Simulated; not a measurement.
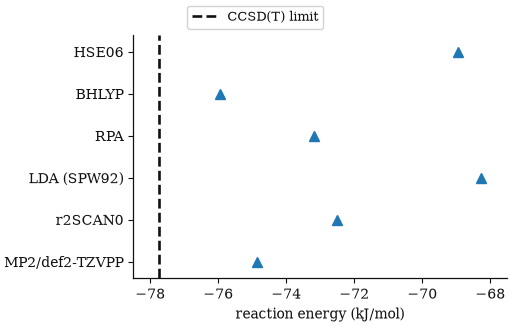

Electronic reaction energy of CH₈BNSi (BN[SiH2]C) + GeH₂F₂ ([F][GeH2][F]) → BSiNH₅F (BN[SiH2]F) + CH₅FGe ([CH3][GeH2][F]) (SMILES in brackets) at several levels (functionals in def2-TZVPP unless a basis is named), isolated molecules at PBE0-D4 triple-zeta geometries, minima by their frequencies, no zero-point or thermal terms. The line is frozen-core CCSD(T) at the basis limit (MP2 extrapolated from triple and quadruple zeta, plus CCSD(T) less MP2 in a smaller set). RPA holds a correlation term that converges slowly with the basis, so part of the distance to the limit is basis error. The distance of MP2/def2-TZVPP to the limit includes basis error. The limit lies 4.3 kJ/mol from CCSD(T)/def2-TZVPP, so the line itself is uncertain by a part of that.

What do zero-point energy and temperature add?

Answer. Zero-point change 1.7 kJ/mol; at 298.15 K and 1 bar the CCSD(T) limit plus thermal terms gives an enthalpy of reaction of −76.1 and a free energy of −77.1 kJ/mol (harmonic PBE0-D4 modes, ideal gas).

Give the values.

Answer.
| level | kJ/mol | less CCSD(T) limit |
| --- | --- | --- |
| HSE06 | −68.9 | 8.8 |
| BHLYP | −76.0 | 1.8 |
| RPA | −73.2 | 4.6 |
| LDA (SPW92) | −68.3 | 9.5 |
| r2SCAN0 | −72.5 | 5.2 |
| MP2/def2-TZVPP | −74.9 | 2.9 |
| CCSD(T) limit | −77.7 | 0.0 |

Known limits of this run: no scalar relativity up to krypton; outer-core shells are correlated without core-valence functions, which makes the correlated values less sure; one conformer of each flexible molecule.
